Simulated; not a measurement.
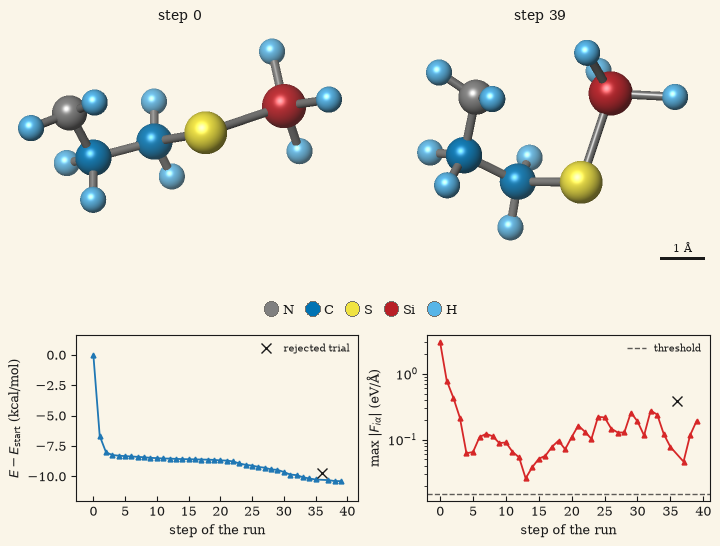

First and last geometry of a relaxation of C₂H₉NSSi, with the history of the run. Style: ball-and-stick. Shown from a free direction.

The run was meant to prepare an end point of a later path (inversion) calculation, from a guessed geometry; whether the relaxed structure still is that end point isn't judged here.

All numbers below come from RKS PBE0-D4/def2-SVP. Settings: no spin polarisation; force threshold 0.015 eV/Å; at most 40 steps.

Did the run converge, and what did it change?

Answer. The relaxation stopped without meeting its thresholds, so the last structure isn't shown to be converged. It used up its limit of 40 steps. The atom that moves furthest after the best rigid fit is an H atom (2.32 Å). Largest moves by element: H 2.32 Å, S 1.31 Å, N 1.17 Å, C 0.93 Å, Si 0.88 Å. Some distances before and after: C–S 1.933 → 1.832 Å, C–H 1.056 → 1.103 Å, H–N 0.973 → 1.020 Å, H–Si 1.461 → 1.495 Å. Bond angles that change, for instance: S–Si–H 107.7° → 115.7°, N–C–H 107.4° → 113.8°, H–Si–H 112.8° → 107.0°. Among other motions, groups turn about C–S by about 100°, C–N by about 35°, S–Si by about 30°. Over 38 accepted moves (39 points after the start) the energy falls by 10.4 kcal/mol. The largest force component goes from 3 to 0.19 eV/Å. The line search rejected the trial step at point 36 of the run, counted from 0. Cost: 3.2 min on 2 threads of Intel(R) Xeon(R) Platinum 8488C (Sapphire Rapids), on a shared host, peak memory 0.32 GiB.
